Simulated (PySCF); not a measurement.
**C₇H₅F₂ (SMILES [C]#C[C@]1(F)CC=C1CF) (doublet): density, localisation and related maps**

Input

```
{"job": {"kind": "epr", "basis": "pcH-1"}, "charge": 0, "multiplicity": 2}
C      1.126449     2.567708    -1.407278
C      0.673577     1.753447    -0.656934
C      0.074597     0.902804     0.370268
F     -0.908096     1.586081     1.042154
C      1.090416     0.167604     1.293988
C      0.565800    -1.089046     0.649811
C     -0.323176    -0.470994    -0.132112
C     -1.334449    -0.848644    -1.146174
F     -1.281471    -2.190700    -1.418012
H      2.135201     0.405775     1.104483
H      0.864982     0.277353     2.353321
H      0.821240    -2.119994     0.802386
H     -1.156424    -0.313636    -2.088349
H     -2.349323    -0.628231    -0.789718
```

Launched as:

```sh
OMP_NUM_THREADS=1 python probes_run.py task.json out
```

Geometry: GFN2-xTB.

Method: PySCF, UKS B3LYP, pcH-1 on C F H, non-relativistic, mean-field spin-orbit, GIAO.

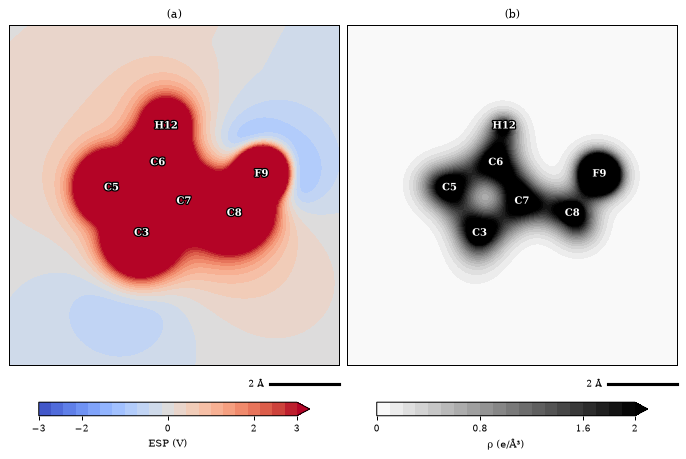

Figure 1. (a) electrostatic potential; (b) electron density on the plane of atoms C5, C6 and C7.

### Describe what can be read from this map.

- The plane passes through C, F and H nuclei.
- C–F (1.37 Å): the density is about 2.1 e/Å³ at the midpoint, with its minimum of 1.7 e/Å³ about 0.5 Å from C.
- C–H (1.07 Å): ρ at the midpoint is about 2.1 e/Å³.
- C–C (1.34 Å): the density is about 2.3 e/Å³ at the midpoint.
- In this plane, outside the dense part of the molecule, the potential is most negative (−1.0 V) near F9.

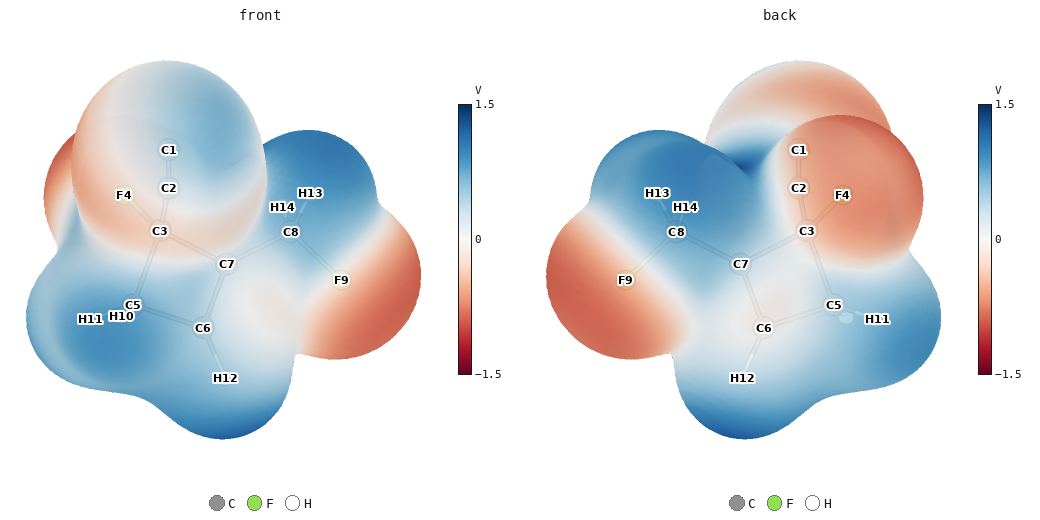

Figure 2. The molecular electrostatic potential painted on the density surface at 0.002 e/bohr³, seen from the front and from behind; the colour scale runs from red (negative) to blue (positive).

### Describe the electrostatic potential map.

The most negative region (about −0.9 V, or −21 kcal/mol for a unit charge) lies over F4 and F9, the most positive (about +1.2 V, or +28 kcal/mol for a unit charge) over C3, C8 and H12.

The PySCF run behind this (14 atoms in its input) took 1.7 min of wall time on one thread of Arm Neoverse V1, with a peak memory of 0.98 GiB. The host was shared with other jobs.
